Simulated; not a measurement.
## Electronic structure of CH4OZn (SMILES [CH3][Zn][OH]) in real space

Input file:

```
crystal:
  periodic: [false, false, false]
  atoms:
    - {symbol: C, position_ang: [0.036824, -0.649332, -1.464474]}
    - {symbol: O, position_ang: [-0.376704, 1.377916, 1.581793]}
    - {symbol: Zn, position_ang: [-0.253254, 0.389895, 0.117719]}
    - {symbol: H, position_ang: [-1.259599, 1.464631, 1.960226]}
    - {symbol: H, position_ang: [-0.303748, -0.115322, -2.366449]}
    - {symbol: H, position_ang: [-0.501333, -1.610151, -1.420313]}
    - {symbol: H, position_ang: [1.108474, -0.873976, -1.594002]}
basis:
  gaussian:
    orbitals: def2-TZVPD
output: {forces: true, orbitals: {seedname: orbitals}}
hamiltonian:
  xc: pbe0
```

Launched as:

```sh
dft run input.yaml --threads 1 --pin off --max-ram 2610MiB --events-out events.jsonl --progress --plain --runs-dir runs
```

Geometry: r2SCAN-D4/def2-SVP.

Level of theory: isolated molecule in a Gaussian basis; Kohn-Sham density functional theory, functional PBE0.

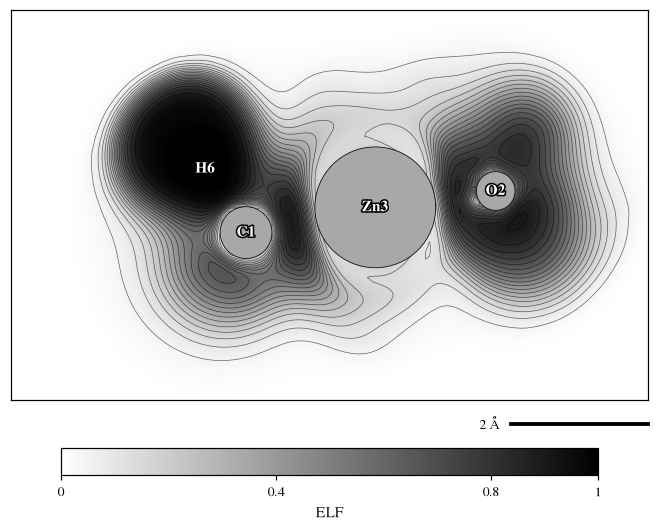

Figure 1. ELF on the plane of atoms Zn3, C1 and H6. Grey discs cover the atomic cores.

Interpret the plot.

Atoms in the plane: C, O, Zn and H. Zn–O (1.77 Å): the ELF peaks at about 0.85 in the valence shell of O, 0.6 Å from its nucleus, and is about 0.20 at the midpoint. C–Zn (1.92 Å): the ELF peaks at about 0.90 in the valence shell of C, 0.7 Å from its nucleus, and is about 0.45 at the midpoint. C–H (1.10 Å): the ELF climbs to about 1 towards the hydrogen, as it does in any bond to H (an ordinary covalent bond to hydrogen). The ELF also peaks beside O2, away from the bonds: lone-pair regions.

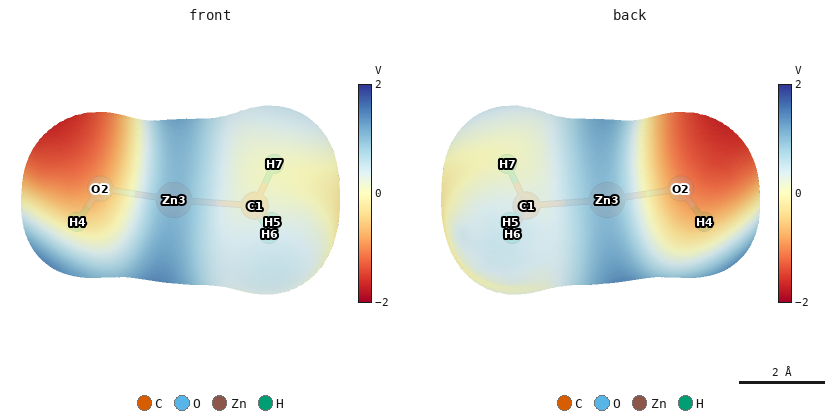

Figure 2. The molecular electrostatic potential painted on the density surface at 0.001 e/bohr³, seen from the front and from behind; the colour scale runs from red (negative) to blue (positive).

Where is the surface potential most negative and most positive?

The most negative region (about −1.7 V) lies over O2, the most positive (about +1.4 V) over Zn3 and H4. O2 is a likely acceptor of a hydrogen bond.

What dipole moment does the calculation give?

Its dipole moment is 1.82 D.

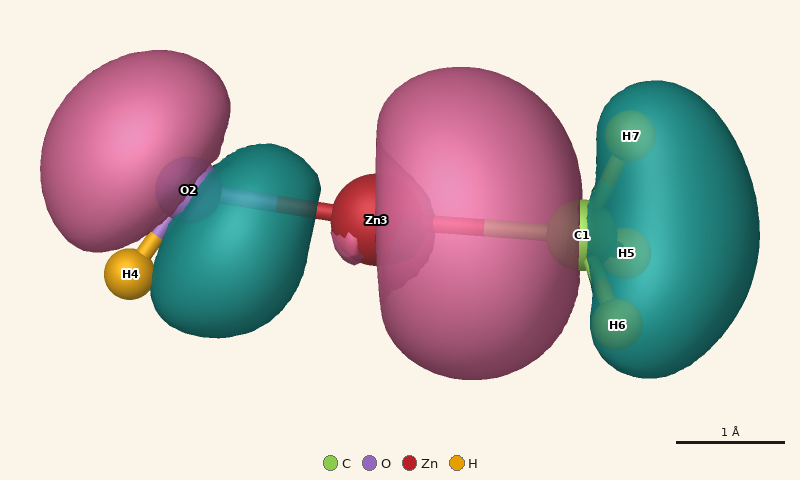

Figure 3. The HOMO−1 at ±0.08 Å⁻³ᐟ² (teal and pink are the two phases), seen across its widest extent.

Describe this orbital and give its energy.

It lies mainly on C1 (about 35 %), O2 (about 30 %) and Zn3 (about 20 %). Its energy is −8.23 eV.

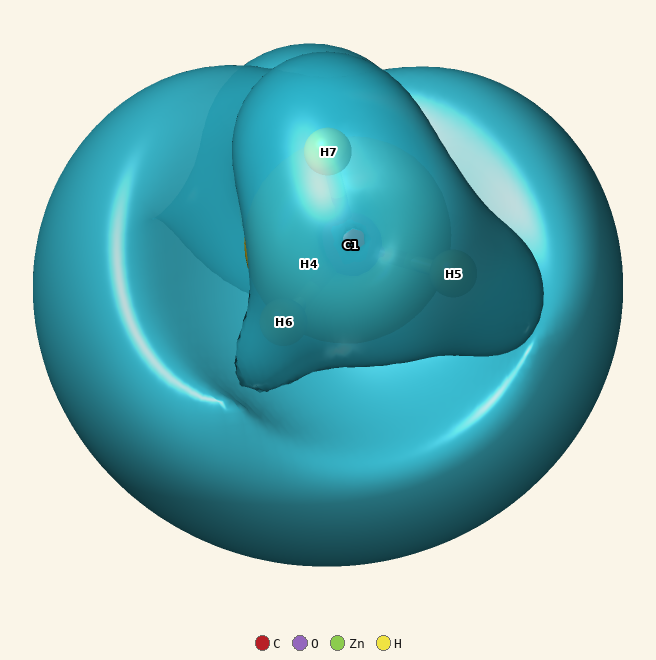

Figure 4. One frontier orbital at ±0.05 Å⁻³ᐟ² (yellow and cyan are the two phases), seen at an oblique angle.

Which orbital is it: HOMO or LUMO?

The LUMO, at −0.53 eV. Its weight (Hirshfeld) is mainly on Zn3 (about 55 %), H4 (about 15 %), C1 (about 10 %) and O2 (about 10 %).

Time and hardware: the run behind this (7 atoms in its input) took 8.4 s (wall time) on one thread of Arm Neoverse V1. The host was shared, and the program was a development build.
